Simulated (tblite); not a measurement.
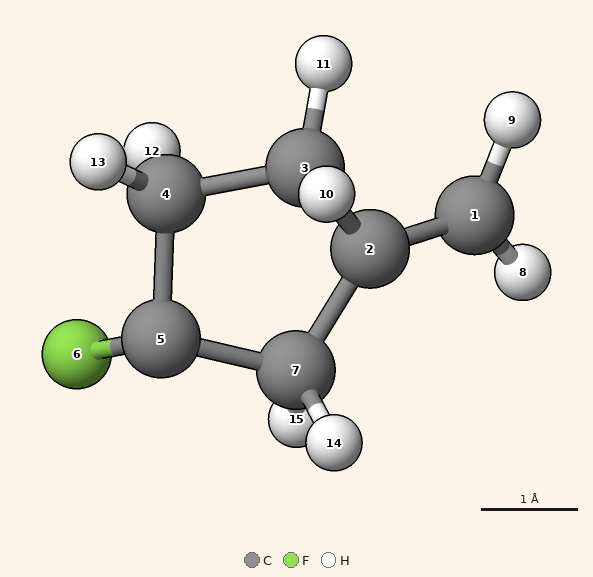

**Figure 1.** The starting structure (ball-and-stick view, seen at a tilt; atoms are numbered from 1 in the order of the input). Bond lengths as drawn: C–C 1.34 to 1.53 Å, C–F 1.40 Å and C–H 1.06 to 1.12 Å.

## Geometry relaxation, with input and output: C6H8F (part 1 of 2)

- system: C6H8F, multiplicity 2
- method: GFN2-xTB geometry optimisation, gas phase (tblite 0.8.0)

It belongs to a series of runs on one base structure; here: H removed from sp3 C.

**Input**
```
{"job": {"kind": "relax", "xc": "GFN2-xTB", "basis": "xTB"}, "charge": 0, "multiplicity": 2}
C      2.066500     0.019200    -0.331600
C      0.794500     0.111400     0.077800
C     -0.190100     1.113600    -0.401400
C     -1.411000     0.217200    -0.541900
C     -1.407200    -0.625100     0.731100
F     -1.844800    -1.888400     0.312700
C      0.065300    -0.703500     1.082200
H      2.782400    -0.680800     0.011000
H      2.375500     0.744300    -1.085900
H     -0.357300     1.952200     0.291600
H      0.072000     1.482100    -1.425600
H     -1.185100    -0.488800    -1.366900
H     -2.343900     0.783200    -0.661100
H      0.166400    -0.284300     2.118600
H      0.412600    -1.744300     1.167600
```

The first line tells a small driver script what to run in tblite; the rest is the geometry in Å.

Machine: 1 CPU thread, shared host.

Command:
```bash
OMP_NUM_THREADS=1 python <driver script> task.json out
```

**The program's output**
```
step      E/eV     max force
  0    -586.23271    3.230
  1    -586.47565    1.922
  2    -586.59216    1.028
  3    -586.66436    0.743
  4    -586.71011    0.826
  5    -586.74072    0.740
  6    -586.77807    0.437
  7    -586.80680    0.408
  8    -586.82904    0.327
  9    -586.84268    0.282
 10    -586.85271    0.257
 11    -586.86095    0.211
 12    -586.86754    0.153
 13    -586.87192    0.124
 14    -586.87459    0.096
 15    -586.87638    0.096
 16    -586.87771    0.084
 17    -586.87884    0.086
 18    -586.88007    0.081
 19    -586.88152    0.102
 20    -586.88292    0.098
 21    -586.88405    0.090
 22    -586.88499    0.085
 23    -586.88608    0.093
 24    -586.88743    0.101
 25    -586.88876    0.089
 26    -586.88990    0.082
 27    -586.89095    0.093
 28    -586.89212    0.100
 29    -586.89356    0.086
 30    -586.89509    0.090
 31    -586.89640    0.087
 32    -586.89760    0.095
 33    -586.89899    0.079
 34    -586.90053    0.108
 35    -586.90206    0.109
 36    -586.90351    0.108
 37    -586.90506    0.105
 38    -586.90688    0.109
 39    -586.90890    0.136
 40    -586.91087    0.114
 41    -586.91250    0.112
 42    -586.91364    0.085
 43    -586.91441    0.068
 44    -586.91506    0.061
 45    -586.91573    0.082
 46    -586.91639    0.069
 47    -586.91679    0.061
 48    -586.91702    0.051
 49    -586.91718    0.025
 50    -586.91730    0.023
 51    -586.91738    0.025
 52    -586.91747    0.030
 53    -586.91755    0.024
 54    -586.91762    0.019
 55    -586.91769    0.021
 56    -586.91775    0.021
 57    -586.91781    0.023
 58    -586.91789    0.023
 59    -586.91801    0.027
 60    -586.91816    0.030
 61    -586.91835    0.039
 62    -586.91856    0.043
 63    -586.91878    0.042
 64    -586.91897    0.035
 65    -586.91911    0.026
 66    -586.91921    0.030
 67    -586.91932    0.036
 68    -586.91944    0.038
 69    -586.91956    0.032
 70    -586.91965    0.024
 71    -586.91973    0.023
 72    -586.91981    0.022
 73    -586.91993    0.029
 74    -586.92008    0.028
 75    -586.92019    0.020
 76    -586.92026    0.016
 77    -586.92029    0.015
 78    -586.92032    0.012
 79    -586.92034    0.013
 80    -586.92035    0.006
```

**Trajectory as extended XYZ (Å, eV, eV/Å), 32 of the 81 frames kept, from step=0 to step=80**
```
15
Properties=species:S:1:pos:R:3:forces:R:3 step=0 energy=-586.23271
C     2.0665    0.0192   -0.3316   -1.5270   0.8850  -0.1900
C     0.7945    0.1114    0.0778    1.6030   0.3760   0.3120
C    -0.1901    1.1136   -0.4014   -0.1440   0.4160  -1.5460
C    -1.4110    0.2172   -0.5419   -0.7500   0.6380   0.6740
C    -1.4072   -0.6251    0.7311    1.2600  -1.3270  -2.6620
F    -1.8448   -1.8884    0.3127   -0.4000   0.3450   1.0860
C     0.0653   -0.7035    1.0822   -0.1910  -0.5860   2.1140
H     2.7824   -0.6808    0.0110    0.2320  -0.4300   0.1950
H     2.3755    0.7443   -1.0859    0.1380  -0.3760   0.2740
H    -0.3573    1.9522    0.2916    0.1620  -0.3230  -0.2260
H     0.0720    1.4821   -1.4256   -0.0570   0.1520   0.8960
H    -1.1851   -0.4888   -1.3669   -0.6450   0.4090   0.1920
H    -2.3439    0.7832   -0.6611    0.1730  -0.3180  -0.3590
H     0.1664   -0.2843    2.1186    0.2820  -0.0630  -0.6290
H     0.4126   -1.7443    1.1676   -0.1360   0.2010  -0.1300
15
Properties=species:S:1:pos:R:3:forces:R:3 step=3 energy=-586.66436
C     2.0493    0.0319   -0.3337   -0.1830   0.0570   0.1730
C     0.8096    0.1365    0.1148    0.2180   0.1290   0.1150
C    -0.1969    1.1164   -0.4316    0.1750  -0.0720   0.1650
C    -1.4230    0.2354   -0.5356    0.0210  -0.0650  -0.3710
C    -1.3393   -0.6755    0.6305    0.1090  -0.0730   0.1770
F    -1.8745   -1.8929    0.3628   -0.3510  -0.3750   0.3170
C     0.0661   -0.7180    1.1309    0.3850   0.0680  -0.4170
H     2.7754   -0.6851    0.0134   -0.1510   0.0010   0.0540
H     2.3863    0.7329   -1.0818    0.0950  -0.1050   0.0020
H    -0.3475    1.9343    0.2743   -0.0090   0.0620  -0.0440
H     0.0762    1.5009   -1.4061    0.1610   0.2420  -0.0560
H    -1.2270   -0.4591   -1.3614   -0.4580   0.2400  -0.5330
H    -2.3511    0.7739   -0.6786   -0.2110  -0.0400  -0.0120
H     0.1803   -0.2778    2.1144   -0.0070   0.0990   0.3240
H     0.4118   -1.7460    1.1656    0.2050  -0.1690   0.1040
15
Properties=species:S:1:pos:R:3:forces:R:3 step=5 energy=-586.74072
C     2.0442    0.0361   -0.3246    0.3200   0.1410  -0.1070
C     0.8188    0.1546    0.1358   -0.0890  -0.0240  -0.1710
C    -0.1907    1.1132   -0.4307    0.0280   0.1360  -0.1800
C    -1.4236    0.2356   -0.5537   -0.0770  -0.1930   0.0370
C    -1.3097   -0.6987    0.6036   -0.2750  -0.0150   0.1500
F    -1.9052   -1.9143    0.4024    0.0480   0.1660   0.2560
C     0.0886   -0.7193    1.1255    0.0270  -0.0540   0.1770
H     2.7614   -0.6850    0.0175   -0.0160  -0.1080   0.1470
H     2.3964    0.7232   -1.0812    0.0280  -0.0920   0.0490
H    -0.3451    1.9320    0.2654   -0.1280   0.1700   0.1090
H     0.0890    1.5231   -1.4031    0.1340   0.0180   0.1470
H    -1.2717   -0.4335   -1.3963   -0.2240   0.0490  -0.7040
H    -2.3671    0.7683   -0.6845    0.0570  -0.0770   0.1890
H     0.1843   -0.2711    2.1303   -0.1180  -0.1890  -0.1810
H     0.4260   -1.7562    1.1718    0.2840   0.0710   0.0820
15
Properties=species:S:1:pos:R:3:forces:R:3 step=8 energy=-586.82904
C     2.0606    0.0494   -0.3125   -0.0540  -0.0750   0.0420
C     0.8271    0.1691    0.1366   -0.0990  -0.1530  -0.1090
C    -0.1909    1.1185   -0.4379   -0.1610  -0.1010  -0.0070
C    -1.4266    0.2092   -0.5842    0.0370   0.0210  -0.0920
C    -1.2953   -0.7219    0.5854    0.1340   0.1410  -0.2140
F    -1.9371   -1.9201    0.4852    0.0850   0.1940   0.1150
C     0.1086   -0.7266    1.1253   -0.2140   0.0020  -0.1160
H     2.7439   -0.6983    0.0428    0.0740  -0.0230   0.1140
H     2.4196    0.7078   -1.0828    0.1180   0.0420  -0.0150
H    -0.3609    1.9436    0.2632   -0.1790  -0.1640  -0.0400
H     0.1233    1.5537   -1.3875   -0.0020  -0.0900   0.0450
H    -1.3559   -0.3861   -1.5147    0.0630   0.1380   0.1500
H    -2.3776    0.7510   -0.6619    0.1510  -0.0560   0.2850
H     0.1743   -0.2853    2.1321   -0.0820  -0.0900  -0.1180
H     0.4825   -1.7560    1.1890    0.1290   0.2140  -0.0410
15
Properties=species:S:1:pos:R:3:forces:R:3 step=10 energy=-586.85271
C     2.0641    0.0489   -0.3084   -0.0930  -0.0910   0.0150
C     0.8224    0.1622    0.1266    0.0520   0.0170  -0.0180
C    -0.1993    1.1146   -0.4419    0.0790  -0.0860   0.0160
C    -1.4256    0.2025   -0.5967    0.0350   0.1150  -0.0400
C    -1.2887   -0.7179    0.5717    0.1020  -0.0290  -0.1130
F    -1.9386   -1.9073    0.5134   -0.1040  -0.0020   0.0420
C     0.1020   -0.7278    1.1182    0.1290   0.0740  -0.1830
H     2.7443   -0.7033    0.0577   -0.0220   0.0980   0.0440
H     2.4326    0.7053   -1.0825    0.0540  -0.0570   0.1110
H    -0.3785    1.9373    0.2618   -0.1350  -0.2140  -0.0460
H     0.1321    1.5545   -1.3800   -0.0430  -0.0370  -0.0700
H    -1.3724   -0.3667   -1.5407    0.0840   0.0350   0.1320
H    -2.3706    0.7435   -0.6351   -0.0880   0.0720   0.1670
H     0.1646   -0.2962    2.1232   -0.0680   0.0660   0.0340
H     0.5070   -1.7416    1.1907    0.0170   0.0390  -0.0900
15
Properties=species:S:1:pos:R:3:forces:R:3 step=13 energy=-586.87192
C     2.0645    0.0417   -0.3056    0.1010   0.0150  -0.0330
C     0.8241    0.1638    0.1199    0.0460   0.0690   0.0000
C    -0.1980    1.1057   -0.4506    0.0170   0.0550  -0.0740
C    -1.4258    0.2058   -0.6101   -0.0670  -0.0530   0.0900
C    -1.2666   -0.7279    0.5399   -0.0380  -0.0870   0.0800
F    -1.9570   -1.8947    0.5522   -0.0900   0.0140  -0.0400
C     0.1112   -0.7242    1.1023    0.0420  -0.0320   0.0710
H     2.7412   -0.6995    0.0795    0.0280  -0.0100   0.0740
H     2.4527    0.6946   -1.0695    0.0450  -0.0050   0.0180
H    -0.4090    1.9092    0.2567   -0.0150   0.0020   0.0650
H     0.1376    1.5554   -1.3805   -0.0390   0.0080  -0.1120
H    -1.3876   -0.3409   -1.5606    0.0070  -0.0310  -0.0410
H    -2.3752    0.7440   -0.5930   -0.0220   0.0610   0.0320
H     0.1484   -0.2982    2.1156   -0.0360   0.0680  -0.0510
H     0.5352   -1.7269    1.1818    0.0210  -0.0730  -0.0780
15
Properties=species:S:1:pos:R:3:forces:R:3 step=15 energy=-586.87638
C     2.0690    0.0399   -0.3058    0.0360   0.0330   0.0400
C     0.8282    0.1683    0.1181   -0.0060  -0.0160  -0.0130
C    -0.1966    1.1058   -0.4560   -0.0680   0.0030  -0.0040
C    -1.4290    0.2043   -0.6084    0.0060  -0.0320   0.0210
C    -1.2626   -0.7351    0.5370   -0.0160   0.0280   0.0290
F    -1.9682   -1.8916    0.5582   -0.0470  -0.0030  -0.0250
C     0.1167   -0.7248    1.1002   -0.0460  -0.0440  -0.0030
H     2.7423   -0.6982    0.0896    0.0410  -0.0260   0.0640
H     2.4611    0.6920   -1.0651    0.0780   0.0320  -0.0450
H    -0.4176    1.9010    0.2588    0.0430   0.0380   0.0070
H     0.1355    1.5558   -1.3888   -0.0630  -0.0010  -0.0320
H    -1.3900   -0.3366   -1.5650   -0.0520  -0.0010   0.0320
H    -2.3782    0.7486   -0.5802    0.0580  -0.0130   0.0020
H     0.1421   -0.2934    2.1115    0.0080   0.0210  -0.0430
H     0.5429   -1.7280    1.1740    0.0270  -0.0200  -0.0310
15
Properties=species:S:1:pos:R:3:forces:R:3 step=18 energy=-586.88007
C     2.0769    0.0431   -0.3016   -0.0100   0.0250   0.0340
C     0.8305    0.1680    0.1129   -0.0040  -0.0290  -0.0310
C    -0.2004    1.1057   -0.4591    0.0470  -0.0370   0.0270
C    -1.4305    0.2016   -0.6028    0.0080   0.0390  -0.0130
C    -1.2668   -0.7357    0.5429   -0.0100  -0.0090  -0.0350
F    -1.9796   -1.8893    0.5538    0.0040   0.0090   0.0090
C     0.1164   -0.7291    1.0962    0.0170   0.0150  -0.0620
H     2.7478   -0.6975    0.1030   -0.0300   0.0650   0.0050
H     2.4752    0.6931   -1.0647    0.0290  -0.0360   0.0610
H    -0.4167    1.9002    0.2608    0.0570   0.0050  -0.0570
H     0.1227    1.5535   -1.3984   -0.0620  -0.0110   0.0450
H    -1.3941   -0.3384   -1.5597   -0.0630  -0.0170   0.0310
H    -2.3737    0.7517   -0.5721   -0.0220  -0.0040  -0.0120
H     0.1397   -0.2877    2.1028    0.0490  -0.0360  -0.0160
H     0.5484   -1.7311    1.1641   -0.0120   0.0220   0.0130
15
Properties=species:S:1:pos:R:3:forces:R:3 step=21 energy=-586.88405
C     2.0863    0.0512   -0.2904    0.0020  -0.0190  -0.0190
C     0.8326    0.1649    0.1030   -0.0060   0.0040  -0.0210
C    -0.2008    1.1001   -0.4620   -0.0020   0.0090  -0.0490
C    -1.4332    0.2018   -0.6003   -0.0690  -0.0030   0.0120
C    -1.2671   -0.7412    0.5377    0.0130  -0.0100   0.0020
F    -1.9967   -1.8842    0.5597    0.0460   0.0170   0.0140
C     0.1186   -0.7339    1.0834    0.0210   0.0020   0.0080
H     2.7496   -0.6884    0.1250    0.0040   0.0250   0.0300
H     2.5010    0.6885   -1.0546   -0.0110   0.0200   0.0680
H    -0.4082    1.8991    0.2541    0.0320  -0.0010   0.0060
H     0.1011    1.5521   -1.4031    0.0400  -0.0020  -0.0420
H    -1.4176   -0.3370   -1.5570   -0.0070  -0.0190  -0.0240
H    -2.3730    0.7538   -0.5605   -0.0780   0.0450   0.0060
H     0.1440   -0.2878    2.0884    0.0460  -0.0510  -0.0040
H     0.5589   -1.7312    1.1545   -0.0300  -0.0150   0.0120
15
Properties=species:S:1:pos:R:3:forces:R:3 step=23 energy=-586.88608
C     2.0900    0.0536   -0.2854   -0.0090  -0.0210  -0.0010
C     0.8333    0.1637    0.0967   -0.0190  -0.0030  -0.0140
C    -0.2012    1.0972   -0.4670   -0.0720   0.0170  -0.0500
C    -1.4398    0.2025   -0.5996   -0.0280   0.0060  -0.0110
C    -1.2642   -0.7450    0.5329    0.0020   0.0580   0.0270
F    -2.0020   -1.8809    0.5663    0.0340  -0.0240   0.0150
C     0.1219   -0.7359    1.0764   -0.0230  -0.0250   0.0130
H     2.7501   -0.6812    0.1388    0.0400  -0.0320   0.0560
H     2.5137    0.6876   -1.0433    0.0050   0.0860  -0.0070
H    -0.4011    1.8977    0.2498    0.0130  -0.0080   0.0110
H     0.0941    1.5518   -1.4082    0.0610  -0.0140  -0.0690
H    -1.4323   -0.3362   -1.5582   -0.0060   0.0190   0.0040
H    -2.3798    0.7581   -0.5538   -0.0110   0.0080   0.0190
H     0.1506   -0.2926    2.0816    0.0280  -0.0180   0.0230
H     0.5622   -1.7321    1.1511   -0.0140  -0.0450  -0.0150
15
Properties=species:S:1:pos:R:3:forces:R:3 step=26 energy=-586.88990
C     2.0965    0.0561   -0.2773   -0.0040   0.0310   0.0210
C     0.8311    0.1581    0.0806    0.0120  -0.0150   0.0190
C    -0.2074    1.0939   -0.4817    0.0440  -0.0240   0.0040
C    -1.4549    0.2066   -0.5958    0.0610   0.0250  -0.0050
C    -1.2674   -0.7403    0.5365   -0.0340   0.0390   0.0370
F    -2.0017   -1.8783    0.5701    0.0010  -0.0400   0.0160
C     0.1239   -0.7420    1.0648   -0.0160  -0.0020   0.0010
H     2.7566   -0.6692    0.1690   -0.0250   0.0100  -0.0010
H     2.5341    0.6992   -1.0213   -0.0170   0.0400  -0.0030
H    -0.3825    1.8958    0.2426   -0.0290  -0.0280  -0.0610
H     0.0853    1.5446   -1.4280    0.0210  -0.0430  -0.0050
H    -1.4537   -0.3393   -1.5512   -0.0410   0.0490   0.0160
H    -2.3929    0.7683   -0.5427    0.0500  -0.0350   0.0150
H     0.1694   -0.3042    2.0717    0.0080   0.0170   0.0190
H     0.5592   -1.7414    1.1408   -0.0320  -0.0240  -0.0720
15
Properties=species:S:1:pos:R:3:forces:R:3 step=28 energy=-586.89212
C     2.0995    0.0596   -0.2728    0.0150   0.0450   0.0170
C     0.8300    0.1533    0.0739    0.0230   0.0060   0.0440
C    -0.2076    1.0912   -0.4891    0.0910  -0.0410   0.0100
C    -1.4579    0.2106   -0.5925    0.0150  -0.0270   0.0360
C    -1.2748   -0.7322    0.5458   -0.0030  -0.0540   0.0100
F    -1.9978   -1.8804    0.5685    0.0050   0.0300   0.0070
C     0.1221   -0.7452    1.0607    0.0200   0.0220   0.0120
H     2.7590   -0.6630    0.1824   -0.0460   0.0490  -0.0430
H     2.5400    0.7107   -1.0113   -0.0390  -0.0260   0.0430
H    -0.3744    1.8942    0.2351   -0.0290   0.0020  -0.0650
H     0.0834    1.5358   -1.4396    0.0120  -0.0430   0.0240
H    -1.4633   -0.3397   -1.5433   -0.0360   0.0110  -0.0200
H    -2.3945    0.7712   -0.5380    0.0220   0.0170   0.0110
H     0.1804   -0.3089    2.0690    0.0090  -0.0090  -0.0200
H     0.5515   -1.7491    1.1295   -0.0570   0.0180  -0.0670
15
Properties=species:S:1:pos:R:3:forces:R:3 step=31 energy=-586.89640
C     2.1090    0.0739   -0.2555   -0.0030   0.0120   0.0310
C     0.8323    0.1468    0.0651   -0.0030   0.0380   0.0250
C    -0.2014    1.0778   -0.5064   -0.0720   0.0080   0.0090
C    -1.4652    0.2131   -0.5856   -0.0420  -0.0520  -0.0040
C    -1.2802   -0.7283    0.5540    0.0460  -0.0320  -0.0350
F    -1.9995   -1.8786    0.5815   -0.0190   0.0410  -0.0040
C     0.1236   -0.7514    1.0490    0.0090  -0.0060   0.0000
H     2.7589   -0.6431    0.2155    0.0540  -0.0030  -0.0210
H     2.5583    0.7295   -0.9817   -0.0220   0.0010  -0.0020
H    -0.3635    1.8882    0.2075   -0.0030   0.0770  -0.0110
H     0.0818    1.5135   -1.4625    0.0300  -0.0570  -0.0040
H    -1.5038   -0.3307   -1.5388    0.0080  -0.0530  -0.0100
H    -2.3965    0.7809   -0.5162    0.0340   0.0740   0.0300
H     0.2039   -0.3217    2.0578   -0.0030  -0.0470   0.0030
H     0.5377   -1.7619    1.0944   -0.0130  -0.0010  -0.0060
15
Properties=species:S:1:pos:R:3:forces:R:3 step=34 energy=-586.90053
C     2.1175    0.0911   -0.2327   -0.0200  -0.0050   0.0000
C     0.8337    0.1467    0.0618   -0.0140   0.0010   0.0050
C    -0.2039    1.0656   -0.5225   -0.0020   0.0470   0.0070
C    -1.4777    0.2103   -0.5805    0.0450   0.0870  -0.0450
C    -1.2781   -0.7293    0.5547   -0.0320   0.0540  -0.0110
F    -2.0052   -1.8718    0.5962   -0.0610  -0.0430   0.0090
C     0.1271   -0.7589    1.0371   -0.0200  -0.0450  -0.0130
H     2.7667   -0.6218    0.2446    0.0520  -0.0010   0.0040
H     2.5720    0.7493   -0.9510   -0.0010   0.0420  -0.0360
H    -0.3538    1.8946    0.1744   -0.0200   0.0410  -0.0310
H     0.0861    1.4799   -1.4857   -0.0080  -0.0460  -0.0290
H    -1.5455   -0.3297   -1.5356    0.0070  -0.0280   0.0380
H    -2.3930    0.8025   -0.4891    0.0230   0.0010   0.0160
H     0.2278   -0.3444    2.0487   -0.0340  -0.0610   0.0500
H     0.5218   -1.7761    1.0577    0.0830  -0.0420   0.0340
15
Properties=species:S:1:pos:R:3:forces:R:3 step=36 energy=-586.90351
C     2.1206    0.1021   -0.2195    0.0030  -0.0030  -0.0410
C     0.8331    0.1475    0.0636    0.0130  -0.0270   0.0260
C    -0.2054    1.0623   -0.5298    0.1070   0.0090  -0.0150
C    -1.4814    0.2131   -0.5781    0.0380   0.0620   0.0240
C    -1.2815   -0.7254    0.5583   -0.0400  -0.0010   0.0200
F    -2.0100   -1.8691    0.5993   -0.0450   0.0060   0.0030
C     0.1264   -0.7663    1.0317   -0.0060  -0.0350   0.0110
H     2.7774   -0.6089    0.2555   -0.0200   0.0530  -0.0130
H     2.5727    0.7660   -0.9369   -0.0170   0.0100   0.0110
H    -0.3506    1.9066    0.1509   -0.0090   0.0040  -0.0550
H     0.0906    1.4506   -1.5016   -0.0190   0.0070  -0.0330
H    -1.5631   -0.3364   -1.5270   -0.0030   0.0290   0.0360
H    -2.3850    0.8189   -0.4736   -0.0370  -0.0260  -0.0280
H     0.2388   -0.3648    2.0486   -0.0500  -0.0820   0.0190
H     0.5130   -1.7882    1.0366    0.0860  -0.0040   0.0360
15
Properties=species:S:1:pos:R:3:forces:R:3 step=39 energy=-586.90890
C     2.1268    0.1206   -0.2009   -0.0030   0.0010  -0.0150
C     0.8350    0.1450    0.0685    0.0090   0.0010   0.0010
C    -0.1962    1.0555   -0.5465   -0.0370  -0.0590  -0.0250
C    -1.4849    0.2242   -0.5700   -0.0460  -0.0930   0.0880
C    -1.2886   -0.7213    0.5641    0.0540  -0.0550   0.0380
F    -2.0294   -1.8600    0.6095   -0.0070   0.1020  -0.0220
C     0.1256   -0.7853    1.0214    0.0350   0.0100   0.0200
H     2.7931   -0.5778    0.2785   -0.0260   0.0250   0.0000
H     2.5772    0.7959   -0.9093   -0.0370   0.0060   0.0160
H    -0.3443    1.9259    0.1004    0.0770  -0.0230  -0.0470
H     0.0942    1.4033   -1.5356    0.0210   0.0290   0.0020
H    -1.5994   -0.3385   -1.5083    0.0210   0.0950   0.0110
H    -2.3782    0.8430   -0.4481   -0.0190  -0.0300  -0.0510
H     0.2490   -0.4143    2.0492   -0.0520  -0.0490  -0.0050
H     0.5158   -1.8083    1.0051    0.0100   0.0380  -0.0110
```

Cost: the GFN2-xTB geometry optimisation behind this (15 atoms in its input) needed 0.84 s on one thread of AMD EPYC, with a peak memory of 0.18 GiB. The machine was shared, so the time is rough.
